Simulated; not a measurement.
# Layer-resolved density of states of Mo₂CO₂ MXene monolayer

The density of states of Mo₂CO₂ MXene monolayer, projected onto the atoms of each layer (PBE-D3(BJ), 18 × 18 k-points in the plane). Symbols along the top name the layers, the dashed line is the Fermi level. The brightest or darkest 1 % of values share one colour.

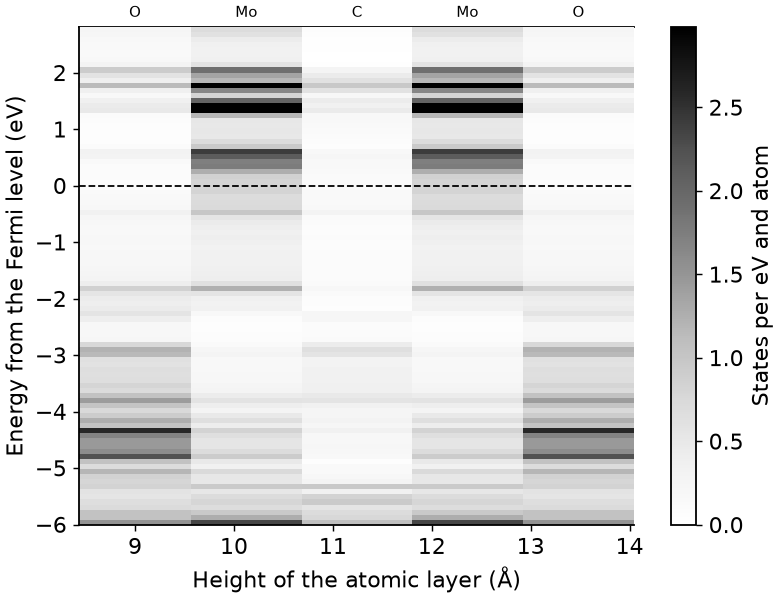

Within 1 eV of the Fermi level the Mo layers at 10.1 and 12.4 Å have the most states, 0.94 per eV and atom, and the C layer at 11.2 Å the fewest, 0.14. Only some of the empty bands were computed, so the map stops below the last of them and may lack states near its top. The sheet is a model: the run doesn't tell whether it can be made.

Run time: 10 s on 2 threads of Intel Xeon Platinum 8559C (Emerald Rapids), shared host (SCF, bands and DOS, PBE-D3(BJ), Mo2CO2, 5 atoms, k-mesh 18×18×1, cutoff 420 eV).
